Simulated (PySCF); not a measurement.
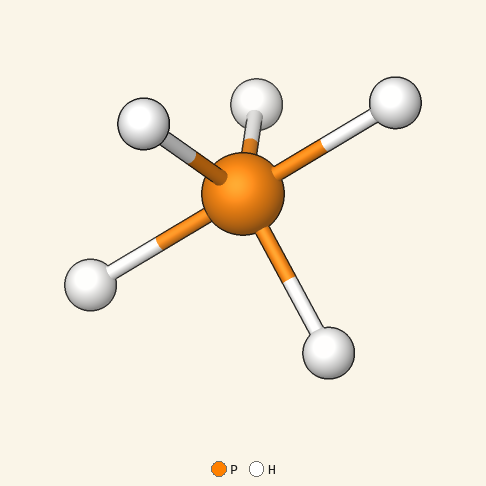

Rendered structure (ball-and-stick style).

Computed geometry: BP86/def2-TZVP optimisation.

Q: Which formula does it have?

A: PH₅, 6 atoms: 1 phosphorus and 5 hydrogen.

Q: Give the symmetry (Schoenflies symbol).

A: D3h.

Q: How many bonds of each kind are drawn?

A: 5 P–H.

Timing: the calculation behind this (6 atoms in its input) took 8.4 s of wall time on 4 threads (processor not recorded).
